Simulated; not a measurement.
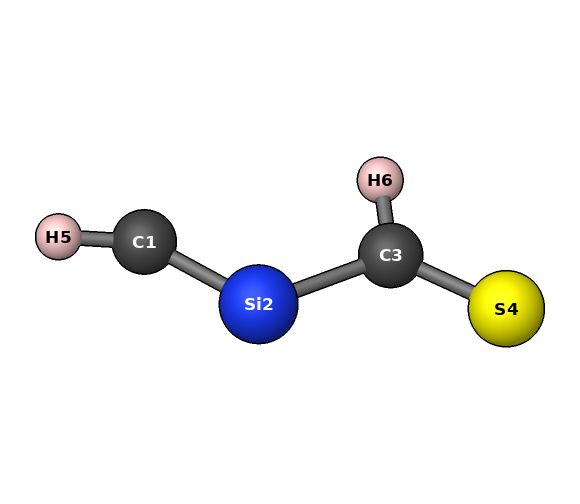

The questions are on Mulliken charges. Computed geometry: PBE-D4/def2-SVP optimisation. No frequency run is at hand to confirm it as a minimum. Method: RKS PBE-D4/def2-SVP.

List the Mulliken charges.

```csv
atom,value (e)
C1,−0.20
Si2,0.25
C3,−0.25
S4,−0.02
H5,0.08
H6,0.14
```

Mulliken values depend strongly on the basis set and can even reverse the polarity of a bond.

Timing: the run behind this (6 atoms in its input) took 13 s of wall time on 2 threads of Arm Neoverse V2. The host was shared, and the program was a development build.
